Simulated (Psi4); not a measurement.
## Single-point calculation, with input and output: SiSbH4Cl

SiSbH4Cl, computed with wB97M-V/def2-TZVPP, RKS, core potentials def2 (Psi4 1.11).

The geometry comes from this level: own PBE0/def2-TZVP.

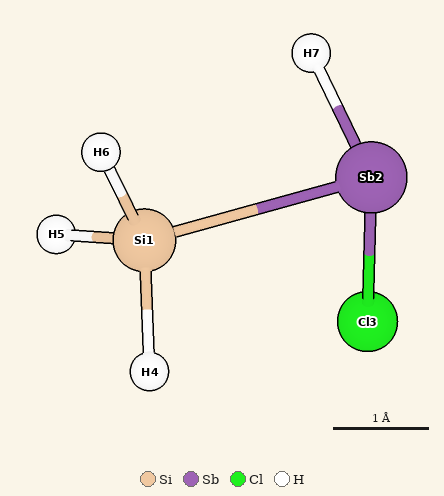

Figure 1. The input geometry (ball-and-stick view, seen at an oblique angle; atoms are numbered from 1 in the order of the input). Sticks mark near contacts.

The input (clh4sbsi.py)
```python
import psi4

psi4.set_memory('3300 MB')
psi4.set_num_threads(2)
psi4.core.set_output_file('run.log', False)

geom = psi4.geometry("""
0 1
Si    -1.74497310     0.81868605    -0.19547327
Sb     1.44753021    -2.72825430     0.84128717
Cl     4.07232200    -1.59727211    -2.60001748
H     -3.05838945     0.12929506    -2.57756754
H     -0.41681689     3.26907502    -0.49790504
H     -3.63161897     0.99531875     1.88328216
H      2.94606413    -0.77766009     2.94835070
units bohr
symmetry c1
""")

psi4.set_options({
    'scf_type': 'df',
    'dft_radial_points': 99,
    'dft_spherical_points': 590,
    'dft_vv10_postscf': True,
})

e_tot = psi4.energy("wb97m-v/def2-TZVPP", molecule=geom)
print(f'wb97m-v/def2-TZVPP energy: {e_tot:.10f} Eh')
```

Launch command:
```bash
python clh4sbsi.py
```

What the program printed
```
=> Loading Basis Set <=

    Name: DEF2-TZVPP
    Role: ORBITAL
    Keyword: BASIS

    !!!  WARNING: ECP capability is in beta. Please check occupations closely.  !!!

         ---------------------------------------------------------
                                   SCF
                              RKS Reference
                        2 Threads,   3147 MiB Core
         ---------------------------------------------------------

  ==> Geometry <==

    Molecular point group: c1
    Full point group: C1

    Geometry (in Bohr), charge = 0, multiplicity = 1:

       Center              X                  Y                   Z               Mass
    ------------   -----------------  -----------------  -----------------  -----------------
         SI          -3.152269196363     2.730335881729    -0.233243787995    27.976926534650
         SB           0.040234113637    -0.816604468271     0.803516652005   120.903812000000
         CL           2.665025903637     0.314377721729    -2.637787997995    34.968852682000
         H           -4.465685546363     2.040944891729    -2.615338057995     1.007825032230
         H           -1.824112986363     5.180724851729    -0.535675557995     1.007825032230
         H           -5.038915066363     2.906968581729     1.845511642005     1.007825032230
         H            1.538768033637     1.133989741729     2.910580182005     1.007825032230

  Running in c1 symmetry.

  Rotational constants: A =      0.12439  B =      0.07612  C =      0.04884 [cm^-1]
  Rotational constants: A =   3729.15062  B =   2282.08246  C =   1464.07942 [MHz]
  Nuclear repulsion =  234.549694328231681

  Charge       = 0
  Multiplicity = 1
  Electrons    = 58
  Nalpha       = 29
  Nbeta        = 29

  ==> Algorithm <==

  SCF Algorithm Type is DF.
  DIIS enabled.
  MOM disabled.
  Fractional occupation disabled.
  Guess Type is SAD.
  Energy threshold   = 1.00e-06
  Density threshold  = 1.00e-06
  Integral threshold = 1.00e-12

  ==> Primary Basis <==

  Basis Set: DEF2-TZVPP
    Blend: DEF2-TZVPP
    Number of shells: 68
    Number of basis functions: 190
    Number of Cartesian functions: 215
    Spherical Harmonics?: true
    Max angular momentum: 3

  Core potential: DEF2-TZVPP
    Number of shells: 4
    Number of ECP primitives: 18
    Number of ECP core electrons: 28
    Max angular momentum: 3

  ==> DFT Potential <==

   => LibXC <=

    Version 7.1.2

   => Composite Functional: WB97M-V <=

    wB97M-V Hyb-GGA Exchange-Correlation Functional

    Deriv               =              1
    GGA                 =           TRUE
    Meta                =           TRUE

    Exchange Hybrid     =           TRUE
    MP2 Hybrid          =          FALSE

   => Exchange-Correlation Functionals <=

    1.0000   wB97M-V exchange-correlation functional

   => Exact (HF) Exchange <=

    0.8500            HF,LR [omega = 0.3000]
    0.1500               HF

   => LibXC Density Thresholds  <==

    XC_HYB_MGGA_XC_WB97M_V:  1.00E-13

   => VV10 Non-Local Parameters <=

    VV10 B              =     6.0000E+00
    VV10 C              =     1.0000E-02

   => Molecular Quadrature <=

    Radial Scheme          =       TREUTLER
    Pruning Scheme         =           NONE
    Nuclear Scheme         =       TREUTLER

    Blocking Scheme        =         OCTREE
    BS radius alpha        =              1
    Pruning alpha          =              1
    Radial Points          =             99
    Spherical Points       =            590
    Total Points           =         387433
    Total Blocks           =           2824
    Max Points             =            256
    Max Functions          =            178
    Weights Tolerance      =       1.00E-15

   => Loading Basis Set <=

    Name: (DEF2-TZVPP AUX)
    Role: JKFIT
    Keyword: DF_BASIS_SCF

  ==> Integral Setup <==

  DFHelper Memory: AOs need 0.421 GiB; user supplied 0.421 GiB.
  SCF_SUBTYPE=INCORE selected. In-core MEM_DF algorithm will be used.
  Using in-core AOs.

  ==> MemDFJK: Density-Fitted J/K Matrices <==

    J tasked:                   Yes
    K tasked:                   Yes
    wK tasked:                  Yes
    Omega:                3.000E-01
    Memory [MiB]:               431
    Algorithm:                 Core
    Schwarz Cutoff:           1E-12
    Mask sparsity (%):       7.0416
    Fitting Condition:        1E-10

   => Auxiliary Basis Set <=

  Basis Set: (DEF2-TZVPP AUX)
    Blend: DEF2-UNIVERSAL-JKFIT
    Number of shells: 146
    Number of basis functions: 546
    Number of Cartesian functions: 699
    Spherical Harmonics?: true
    Max angular momentum: 5

  Cached 50.0% of DFT collocation blocks in 1.726 [GiB].

  Minimum eigenvalue in the overlap matrix is 2.4090653265E-03.
  Reciprocal condition number of the overlap matrix is 4.5581039995E-04.
    Using symmetric orthogonalization.

  ==> Pre-Iterations <==

  SCF Guess: Superposition of Atomic Densities via on-the-fly atomic UHF (no occupation information).

   -------------------------
    Irrep   Nso     Nmo
   -------------------------
     A        190     190
   -------------------------
    Total     190     190
   -------------------------

  VV10: post-SCF option active

  ==> Iterations <==

                           Total Energy        Delta E     RMS |[F,P]|

   @DF-RKS iter SAD:  -990.57546124515864   -9.90575e+02   0.00000e+00
   @DF-RKS iter   1:  -992.33654232161678   -1.76108e+00   3.71429e-03 DIIS/ADIIS
   @DF-RKS iter   2:  -992.45714369056145   -1.20601e-01   2.70491e-03 DIIS/ADIIS
   @DF-RKS iter   3:  -992.53560473472817   -7.84610e-02   2.33380e-04 DIIS/ADIIS
   @DF-RKS iter   4:  -992.53635333263867   -7.48598e-04   7.20093e-05 DIIS
   @DF-RKS iter   5:  -992.53649994422528   -1.46612e-04   1.91233e-05 DIIS
   @DF-RKS iter   6:  -992.53651801134765   -1.80671e-05   5.81418e-06 DIIS
   @DF-RKS iter   7:  -992.53651954470001   -1.53335e-06   1.54918e-06 DIIS
   @DF-RKS iter   8:  -992.53651967541077   -1.30711e-07   4.94055e-07 DIIS
  Energy and wave function converged.

  ==> Computing Non-Self-Consistent VV10 Energy Correction <==

  ==> Post-Iterations <==

   Electrons on quadrature grid:
      Ntotal   =   57.9999990792 ; deviation = -9.208e-07

    Orbital Energies [Eh]
    ---------------------

    Doubly Occupied:

       1A   -101.853789     2A    -66.422281     3A     -9.626517
       4A     -7.329353     5A     -7.323872     6A     -7.323635
       7A     -5.902157     8A     -5.458367     9A     -4.121726
      10A     -4.115991    11A     -4.112261    12A     -3.772530
      13A     -3.771400    14A     -3.771151    15A     -1.452644
      16A     -1.449847    17A     -1.446696    18A     -1.443391
      19A     -1.441190    20A     -0.925194    21A     -0.709338
      22A     -0.636417    23A     -0.478121    24A     -0.467022
      25A     -0.452612    26A     -0.437330    27A     -0.426184
      28A     -0.386958    29A     -0.342191

    Virtual:

      30A     -0.000524    31A      0.032195    32A      0.055525
      33A      0.090088    34A      0.106128    35A      0.113554
      36A      0.147755    37A      0.160822    38A      0.167647
      39A      0.203986    40A      0.213207    41A      0.218358
      42A      0.226330    43A      0.237982    44A      0.261782
      45A      0.292717    46A      0.341280    47A      0.344536
      48A      0.357517    49A      0.374709    50A      0.386453
      51A      0.396630    52A      0.406112    53A      0.442754
      54A      0.457552    55A      0.476842    56A      0.497579
      57A      0.514170    58A      0.520057    59A      0.543767
      60A      0.569303    61A      0.594666    62A      0.608939
      63A      0.630178    64A      0.644519    65A      0.704068
      66A      0.731874    67A      0.749962    68A      0.767032
      69A      0.785352    70A      0.818477    71A      0.830865
      72A      0.871501    73A      0.887915    74A      0.907517
      75A      0.925169    76A      0.952633    77A      0.964952
      78A      0.977232    79A      1.000903    80A      1.023622
      81A      1.038742    82A      1.049993    83A      1.059183
      84A      1.115552    85A      1.139453    86A      1.154272
      87A      1.191109    88A      1.214887    89A      1.231378
      90A      1.243840    91A      1.290373    92A      1.318547
      93A      1.326689    94A      1.336791    95A      1.347240
      96A      1.358017    97A      1.380963    98A      1.417192
      99A      1.449246   100A      1.459969   101A      1.467705
     102A      1.491138   103A      1.499738   104A      1.550614
     105A      1.633134   106A      1.663362   107A      1.677744
     108A      1.852473   109A      1.864153   110A      1.936916
     111A      1.947147   112A      1.963387   113A      1.993131
     114A      2.177989   115A      2.185534   116A      2.193290
     117A      2.196546   118A      2.221790   119A      2.243395
     120A      2.321045   121A      2.334471   122A      2.375185
     123A      2.465774   124A      2.525485   125A      2.559158
     126A      2.595495   127A      2.612181   128A      2.616808
     129A      2.666378   130A      2.691611   131A      2.755956
     132A      2.774782   133A      2.805465   134A      2.846232
     135A      3.171508   136A      3.223022   137A      3.226158
     138A      3.272021   139A      3.312097   140A      3.344255
     141A      3.348621   142A      3.353545   143A      3.409242
     144A      3.439975   145A      3.463784   146A      3.476406
     147A      3.538200   148A      3.560774   149A      3.580636
     150A      3.636316   151A      3.647713   152A      3.688507
     153A      3.769351   154A      3.772336   155A      3.851731
     156A      3.882919   157A      3.942972   158A      3.958505
     159A      3.964414   160A      3.978375   161A      4.015562
     162A      4.123723   163A      4.126497   164A      4.412280
     165A      4.530819   166A      4.533389   167A      4.537568
     168A      4.695094   169A      4.700021   170A      4.765955
     171A      5.272055   172A      5.300934   173A      6.573700
     174A      6.819305   175A      6.831687   176A      8.181838
     177A      8.192946   178A      8.264019   179A      8.265518
     180A      8.316000   181A     10.903238   182A     10.927154
     183A     11.101032   184A     12.046730   185A     25.105017
     186A     39.439445   187A     39.475536   188A     39.561740
     189A     40.467810   190A    112.989562

    Final Occupation by Irrep:
              A
    DOCC [    29 ]
    NA   [    29 ]
    NB   [    29 ]

  @DF-RKS Final Energy:  -992.30665336241282

   => Energetics <=

    Nuclear Repulsion Energy =            234.5496943282316806
    One-Electron Energy =               -1926.9559788061083054
    Two-Electron Energy =                 752.0901443089115901
    DFT Exchange-Correlation Energy =     -52.2201702645911681
    Empirical Dispersion Energy =           0.0000000000000000
    VV10 Nonlocal Energy =                  0.2296570711433526
    Total Energy =                       -992.3066533624128169

Computation Completed

Properties will be evaluated at   0.000000,   0.000000,   0.000000 [a0]

Properties computed using the SCF density matrix

 Multipole Moments:

 ------------------------------------------------------------------------------------
     Multipole            Electronic (a.u.)      Nuclear  (a.u.)        Total (a.u.)
 ------------------------------------------------------------------------------------

 L = 1.  Multiply by 2.5417464519 to convert [e a0] to [Debye]
 Dipole X            :          7.0282066           -7.6908893           -0.6626828
 Dipole Y            :        -36.1916969           36.0498489           -0.1418480
 Dipole Z            :         28.7009390          -28.0218478            0.6790912
 Magnitude           :                                                    0.9593926

 ------------------------------------------------------------------------------------

	total time  =         53 seconds =       0.88 minutes
```

Standard output
```
wb97m-v/def2-TZVPP energy: -992.3066533624 Eh
```

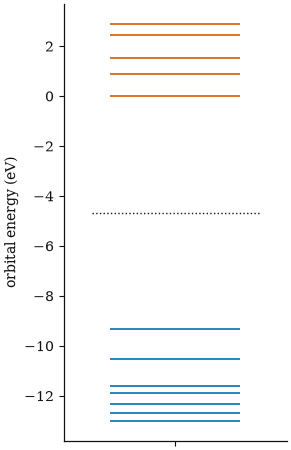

Figure 2. Orbital energies near the frontier; the dotted line parts filled from empty levels, and levels within 0.02 eV of each other stand side by side. Highest filled −9.31 eV, lowest empty −0.01 eV, 9.30 eV apart.

Key numbers

```tsv
quantity	value
outcome	converged
total energy	−992.306653 hartree
basis functions	190
HOMO	−9.31 eV
LUMO	−0.01 eV
dipole moment	2.44 D
hardware	2 threads of Intel Xeon @ 2.50GHz (Skylake/Cascade Lake), 160 GiB of memory available, shared host
wall time	55 s (CPU time 3 min)
peak memory	2.5 GiB
```
